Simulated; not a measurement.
# MgCd3Te4: geometry relaxation (part 1 of 2)

- system: MgCd3Te4 (I-42m, 8 atoms in the cell)
- method: DFT PBE, scalar-relativistic, plane waves, PAW, no spin polarisation

The structure was made by a generator, so it may or may not be a known phase.

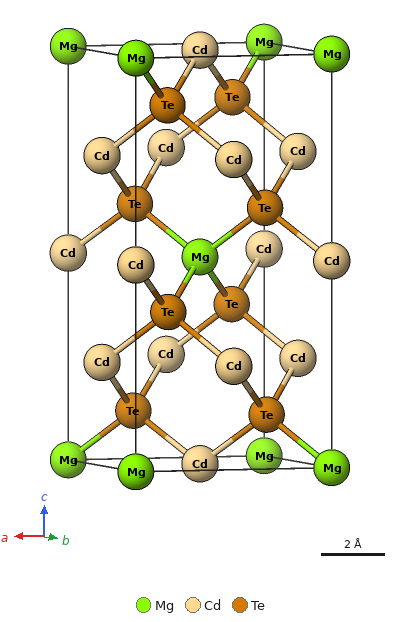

Figure 1. The input geometry (ball-and-stick view of the cell 2 times as large as that of the calculation, set on its symmetry axes, seen at an oblique angle). An atom can appear more than once, as a periodic image. Near neighbours in the periodic cell (some may lie outside the picture): Mg has 4 Te at 2.82 Å; Cd has 4 Te at 2.86 to 2.87 Å; Te has 3 Cd at 2.86 to 2.87 Å and 1 Mg at 2.82 Å.

## Results in brief

```tsv
quantity	value
outcome	converged
space group (tolerance 0.01 Å)	I-42m (121)
electrons treated	134
free energy	−54611.5239 eV
Fermi energy	5.997 eV
gap on the k-point mesh	1.02 eV
pressure	0.00 GPa
final volume	286.23 Å³
largest force (length of the vector) at the end	under 0.001 eV/Å
final cell	a = 8.071 Å, b = 8.071 Å, c = 8.071 Å, α = 131.81°, β = 131.81°, γ = 70.53°
hardware	4 threads of Intel Xeon @ 2.90GHz (Ice Lake), 192 GiB of memory available, shared host
wall time	61 s (CPU time 3.9 min)
peak memory	1.2 GiB
```

## The input
```yaml
crystal:
  lattice:
    - [-3.2953229, 3.2953229, 6.5904727]
    - [3.2953229, -3.2953229, 6.5904727]
    - [3.2953229, 3.2953229, -6.5904727]
  atoms:
    - { symbol: Mg, position: [0.0, 0.0, 0.0] }
    - { symbol: Cd, position: [0.75, 0.25, 0.5] }
    - { symbol: Cd, position: [0.5, 0.5, 0.0] }
    - { symbol: Cd, position: [0.25, 0.75, 0.5] }
    - { symbol: Te, position: [0.876602, 0.370641, 0.0] }
    - { symbol: Te, position: [0.629359, 0.629359, 0.505961] }
    - { symbol: Te, position: [0.370641, 0.876602, 0.0] }
    - { symbol: Te, position: [0.123398, 0.123398, 0.494039] }
basis:
  ecutwfc: 420
kpoints:
  mp_grid: { grid: [6, 6, 6] }
hamiltonian:
  xc: pbe
scf:
  occupations: { method: fixed }
output:
  forces: true
  stress: true
  eigenvalues: true
relax:
  adjacent_minimum: "off"
  f_tol: 0.001
  max_steps: 60
  cell: { stress_tol: 0.01 }
```

Run as:
```bash
dft run input.yaml --threads 4 --pin off --max-ram 8192MiB --backend cpu --events-out ev --progress --plain --runs-dir out
```

## Log
```
Engine: dft, x86_64-unknown-linux-gnu
Pseudopotentials: kind: paw
Pseudopotential: Mg, paw, valence charge 10, recommended cutoff 420 eV (normal), Mg.paw
Pseudopotential: Cd, paw, valence charge 20, recommended cutoff 420 eV (normal), Cd.paw
Pseudopotential: Te, paw, valence charge 16, recommended cutoff 420 eV (normal), Te.paw
Functional definition: PBE
  parameter kappa = 0.804
  parameter beta = 0.06672455060314922
  exchange = pbe_x(kappa = kappa, mu = beta*pi^2/3)
  correlation = pbe_c(beta = beta)
Crystal: 8 atoms, lattice volume = 286.268 Å³
Basis set: ecut = 420 eV, 5647 PW (Γ), exchange–correlation on 108×108×108 points (8 copies of the dense FFT grid, shifted against one another)
Bands: 81, of which v1, the nominal top of the filled ones, is band 67 counted from 1 (66 counted from 0)
Symmetry: 8 space group operations
Space group: I-42m (ITA 121), of the structure as read, at distance tolerance 6.6e-5 Å
k-points: 30 of 216 (time reversal used)
Non-local potential: Mg, projectors of the file, l = 0: 3, l = 1: 2, l = 2: 1
Non-local potential: Cd, projectors of the file, l = 0: 3, l = 1: 2, l = 2: 2, l = 3: 1
Non-local potential: Te, projectors of the file, l = 0: 2, l = 1: 2, l = 2: 2, l = 3: 2
PAW form: soft (Blöchl's): semilocal exchange-correlation on the pseudo side does not see the compensation charge
PAW one-centre angular grid: Mg, 110 points (default); XC on 64 Gauss nodes
PAW one-centre angular grid: Cd, 590 points (default); XC on 64 Gauss nodes
PAW one-centre angular grid: Te, 590 points (default); XC on 64 Gauss nodes
Initial density: superposition of atomic densities (neutral atoms: chi_scale 0, normalization atom), corrected by the library's trained network
Initial wavefunctions: pseudopotential atomic-orbital guess
Functional: x = pbe(κ = 0.804, μ = 0.2195149727645171), c = pbe(β = 0.06672455060314922)
SCF iter   1: F=—  HF=-54611.525411 eV  |F-HF|=—  |Δ(HF+E_count)|=         —  Δρ=1.29e-3  dr2=1.19e-2  ethr=1.77e-3  ⟨swp⟩=5.0  Hψ=7453  notcnv=0  defer=350
preconditioner: auto → Resta (q_TF=auto, 2.404 Å⁻¹)  ε∞=3.7  [insulator: Δε(μ)=0.996 eV  Ē_g=10.591 eV  n_scr=68 (ndim 8)  ℏωp=17.3 eV  f_vac=0.189  ε∞_Penn≈3.7]
SCF iter   2: F=—  HF=-54611.524010 eV  |F-HF|=—  |Δ(HF+E_count)|=   1.40e-3  Δρ=6.95e-4  dr2=3.19e-3  ethr=8.90e-6  ⟨swp⟩=2.6  Hψ=4393  notcnv=0  defer=359
SCF iter   3: F=—  HF=-54611.523790 eV  |F-HF|=—  |Δ(HF+E_count)|=   2.20e-4  Δρ=2.92e-4  dr2=2.07e-4  ethr=2.38e-6  ⟨swp⟩=2.0  Hψ=3175  notcnv=0  defer=360
SCF iter   4: F=—  HF=-54611.523830 eV  |F-HF|=—  |Δ(HF+E_count)|=   3.94e-5  Δρ=9.83e-5  dr2=4.90e-5  ethr=1.54e-7  ⟨swp⟩=2.0  Hψ=3001  notcnv=0  defer=359
SCF iter   5: F=—  HF=-54611.523878 eV  |F-HF|=—  |Δ(HF+E_count)|=   4.81e-5  Δρ=3.05e-5  dr2=3.66e-6  ethr=3.66e-8  ⟨swp⟩=2.0  Hψ=4072  notcnv=0  defer=313
SCF iter   6: F=—  HF=-54611.523882 eV  |F-HF|=—  |Δ(HF+E_count)|=   3.96e-6  Δρ=1.19e-5  dr2=5.35e-7  ethr=2.73e-9  ⟨swp⟩=2.0  Hψ=4105  notcnv=0  defer=331
SCF iter   7: F=-54611.523883 eV  HF=-54611.523883 eV  |F-HF|=8.19e-8  |Δ(HF+E_count)|=   1.11e-6  Δρ=4.73e-6  dr2=5.53e-8  ethr=7.46e-11  ⟨swp⟩=14.5  Hψ=15068  notcnv=0
SCF 1 converged in 7 iterations: F = -54611.523883 eV  dr2 = 5.53e-8
  greatest PAW one-centre occupation: 1.000 electrons in one spin orbital (limit 2), on the Cd atom at site 3 (counted from 0), in its partial waves of l = 0
relax step   1: F+E_penalty+E_count = -54611.52388279 eV  Δ(F+E_penalty+E_count) = +0.000e0 eV  max|allowed force component| = 2.073e-3 eV/Å  Δτ_max = 0.0000 Å  P = -0.004 GPa  Ω = 286.268 Å³  (7 SCF iters, dr2 threshold 1.00e-7 eV, accepted)
Crystal: 8 atoms, lattice volume = 286.222 Å³
Initial density: handed on by an earlier stage of this run
Initial wavefunctions: those handed on with the density
iter 1 solved again at ethr=2.20e-9 eV; its pass at ethr=3.10e-3 eV (dr2=2.95e-6 eV) is discarded
SCF iter   1: F=—  HF=-54611.523895 eV  |F-HF|=—  |Δ(HF+E_count)|=         —  Δρ=2.97e-5  dr2=2.78e-6  ethr=2.20e-9  ⟨swp⟩=2.7  Hψ=9209  notcnv=0  defer=245
preconditioner: auto → Resta (q_TF=auto, 2.404 Å⁻¹)  ε∞=3.7  [insulator: Δε(μ)=1.017 eV  Ē_g=10.574 eV  n_scr=68 (ndim 8)  ℏωp=17.3 eV  f_vac=0.186  ε∞_Penn≈3.7]
SCF iter   2: F=—  HF=-54611.523892 eV  |F-HF|=—  |Δ(HF+E_count)|=   3.14e-6  Δρ=1.49e-5  dr2=7.30e-7  ethr=2.08e-9  ⟨swp⟩=2.7  Hψ=3734  notcnv=0  defer=245
SCF iter   3: F=—  HF=-54611.523892 eV  |F-HF|=—  |Δ(HF+E_count)|=   1.24e-7  Δρ=2.19e-6  dr2=1.59e-8  ethr=5.45e-10  ⟨swp⟩=2.2  Hψ=2794  notcnv=0  defer=245
SCF iter   4: F=—  HF=-54611.523892 eV  |F-HF|=—  |Δ(HF+E_count)|=   5.97e-9  Δρ=6.86e-7  dr2=1.38e-9  ethr=1.19e-11  ⟨swp⟩=2.2  Hψ=3495  notcnv=0  defer=245
SCF iter   5: F=-54611.523892 eV  HF=-54611.523892 eV  |F-HF|=2.18e-11  |Δ(HF+E_count)|=   1.67e-9  Δρ=3.14e-7  dr2=2.49e-10  ethr=1.00e-12  ⟨swp⟩=9.4  Hψ=12293  notcnv=0
SCF 2 converged in 5 iterations: F = -54611.523892 eV  dr2 = 2.49e-10
relax step   2: F+E_penalty+E_count = -54611.52389212 eV  Δ(F+E_penalty+E_count) = -9.328e-6 eV  max|allowed force component| = 2.121e-3 eV/Å  Δτ_max = 0.0009 Å  P = +0.001 GPa  Ω = 286.222 Å³  energy of the carried Pulay correction = +8.186e-6 eV  (5 SCF iters, dr2 threshold 2.68e-10 eV, accepted)
Crystal: 8 atoms, lattice volume = 286.232 Å³
iter 1 solved again at ethr=3.97e-10 eV; its pass at ethr=3.10e-3 eV (dr2=5.32e-7 eV) is discarded
SCF iter   1: F=—  HF=-54611.523895 eV  |F-HF|=—  |Δ(HF+E_count)|=         —  Δρ=1.31e-5  dr2=5.13e-7  ethr=3.97e-10  ⟨swp⟩=3.0  Hψ=8567  notcnv=0  defer=245
SCF iter   2: F=—  HF=-54611.523892 eV  |F-HF|=—  |Δ(HF+E_count)|=   2.58e-6  Δρ=6.57e-6  dr2=1.34e-7  ethr=3.83e-10  ⟨swp⟩=2.8  Hψ=3791  notcnv=0  defer=245
SCF iter   3: F=—  HF=-54611.523892 eV  |F-HF|=—  |Δ(HF+E_count)|=   2.94e-8  Δρ=1.04e-6  dr2=3.66e-9  ethr=1.00e-10  ⟨swp⟩=2.0  Hψ=2570  notcnv=0  defer=245
SCF iter   4: F=—  HF=-54611.523892 eV  |F-HF|=—  |Δ(HF+E_count)|=  1.16e-10  Δρ=3.31e-7  dr2=3.12e-10  ethr=2.73e-12  ⟨swp⟩=2.1  Hψ=3774  notcnv=0  defer=245
SCF iter   5: F=-54611.523892 eV  HF=-54611.523892 eV  |F-HF|=1.46e-11  |Δ(HF+E_count)|=  1.75e-10  Δρ=1.55e-7  dr2=6.15e-11  ethr=1.00e-12  ⟨swp⟩=7.7  Hψ=10648  notcnv=0
SCF 3 converged in 5 iterations: F = -54611.523892 eV  dr2 = 6.15e-11
relax step   3: F+E_penalty+E_count = -54611.52389237 eV  Δ(F+E_penalty+E_count) = -2.539e-7 eV  max|allowed force component| = 1.327e-5 eV/Å  Δτ_max = 0.0004 Å  P = -0.000 GPa  Ω = 286.232 Å³  energy of the carried Pulay correction = +6.362e-6 eV  (5 SCF iters, dr2 threshold 2.81e-10 eV, accepted)
Initial wavefunctions: pseudopotential atomic-orbital guess (no wavefunctions were taken with the density)
iter 1 solved again at ethr=1.28e-7 eV; its pass at ethr=3.10e-3 eV (dr2=1.72e-4 eV) is discarded
SCF iter   1: F=—  HF=-54611.523892 eV  |F-HF|=—  |Δ(HF+E_count)|=         —  Δρ=5.21e-7  dr2=3.37e-10  ethr=1.28e-7  ⟨swp⟩=4.0  Hψ=14599  notcnv=0  defer=360
eigensolver tolerance schedule: the retry pair's looser diagonalisation over-reported the residual by 509720.86 of it (diagonalisation noise at an unbounded share of the residual, at the tolerance the schedule requests for it); recorded, not acted on — ethr = c·dr2/N_el stays at c = 1.0e-1
preconditioner: auto → Resta (q_TF=auto, 2.404 Å⁻¹)  ε∞=3.7  [insulator: Δε(μ)=1.017 eV  Ē_g=10.584 eV  n_scr=68 (ndim 8)  ℏωp=17.3 eV  f_vac=0.186  ε∞_Penn≈3.7]
SCF iter   2: F=—  HF=-54611.523883 eV  |F-HF|=—  |Δ(HF+E_count)|=   8.52e-6  Δρ=2.47e-7  dr2=9.43e-11  ethr=1.00e-12  ⟨swp⟩=4.0  Hψ=7098  notcnv=0  defer=351
SCF iter   3: F=—  HF=-54611.523883 eV  |F-HF|=—  |Δ(HF+E_count)|=  1.46e-11  Δρ=1.42e-7  dr2=2.89e-11  ethr=1.00e-12  ⟨swp⟩=1.0  Hψ=2185  notcnv=0  defer=351
SCF iter   4: F=-54611.523883 eV  HF=-54611.523883 eV  |F-HF|=7.28e-12  |Δ(HF+E_count)|=  2.91e-11  Δρ=2.03e-8  dr2=1.12e-12  ethr=1.00e-12  ⟨swp⟩=14.4  Hψ=16821  notcnv=0
SCF 4 converged in 4 iterations: F = -54611.523883 eV  dr2 = 1.12e-12
relax step   4: F+E_penalty+E_count = -54611.52388332 eV  Δ(F+E_penalty+E_count) = +9.048e-6 eV  max|allowed force component| = 1.346e-5 eV/Å  Δτ_max = 0.0000 Å  P = -0.000 GPa  Ω = 286.232 Å³  stress off target by 1.14e-4 GPa  SCF on the basis re-selected at this cell (its energy is not comparable with the rows above)  (4 SCF iters)
```

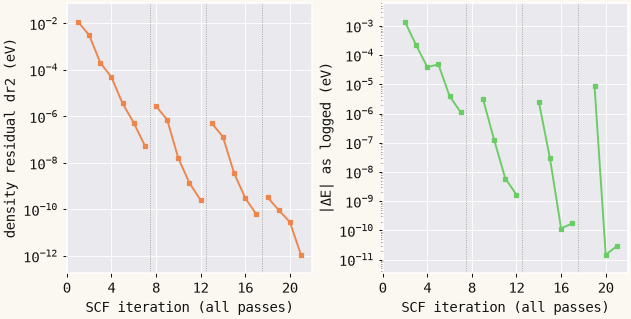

Figure 2. Convergence of the self-consistent field: density residual dr2 and size of the energy change against the SCF iteration. The dotted lines part the SCF passes of the relaxation: geometry steps, rejected trials and re-solves on a re-selected basis. The passes take 7, 5, 5 and 4 iterations.

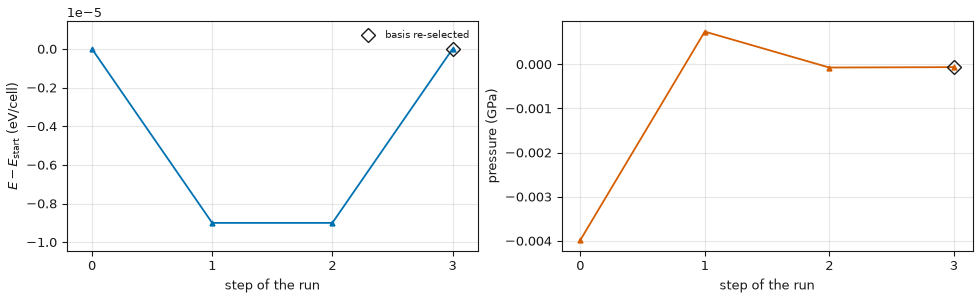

Figure 3. Progress of the relaxation, step by step (the first geometry is step 0 here and step 1 in the log). After 2 geometry steps the energy has fallen by next to nothing (0.0 meV per cell of the calculation). Largest force component: 0.0021 eV/Å at the start, under 0.0001 eV/Å at the end. The pressure goes from 0.00 to 0.00 GPa. The atoms keep their places (all moves are under 0.005 Å). The cell doesn't change. The space group stays I-42m (No. 121). A last SCF at the same geometry on a re-selected plane-wave basis shifts the energy by +0.0 meV per cell of the calculation.

```
basis re-selected at this cell: Δ(F+E_penalty+E_count) = +9.048e-6 eV, ΔP = +0.000 GPa vs the last step (what re-selecting the basis moved, of the pressure what is left beyond the Pulay correction that the steps carried, after the strain that the cell walked since its last selection, with what the two solves' SCF thresholds leave and, on support functions, any second-order correction that the steps lacked; it is no measure of the basis error at this ecutwfc). This SCF's stress stands 1.14e-4 GPa from its target on what of the cell is left free (relax.cell.stress_tol is 1.00e-2 GPa) and its largest allowed force component is 1.35e-5 eV/Å (relax.f_tol is 1.00e-3 eV/Å): within both
SCF converged after 4 iterations
Free energy (F): -54611.523883 eV
Harris-Foulkes:  -54611.523883 eV  (|F-HF|=7.28e-12)
Internal energy: -54611.523883 eV  (E = F + TS)
E sigma→0 (E₀):  -54611.523883 eV
Fermi energy:    5.996942 eV
--- Per-component energies (eV) ---
  E_band       = -3130.319979
  E_kinetic    = 2309.596493
  E_local      = -20266.515701  (includes V_loc(G=0)·N_el)
  E_nonlocal   = -1044.263275
  E_hartree    = 10079.903974
  E_xc         = -1054.361992
  E_vxc        = -1116.132921  (∫ρ·V_xc dr)
  E_paw        = -31194.057991  (= ΣΔE_a)
  E_vpaw       = -3172.811775  (= ΣTr[D̂ρ^β])
  E_aug_tail   = -0.000713  (compensation charges beyond the density's cutoff)
  E_ewald      = -13441.824680
  E_smearing   = -0.000000  (= −TS)
  E_closure    = 0.000000  (closes the sum)
  Σ components = -54611.523883   (vs F -54611.523883, Δ=0.00e0)
```
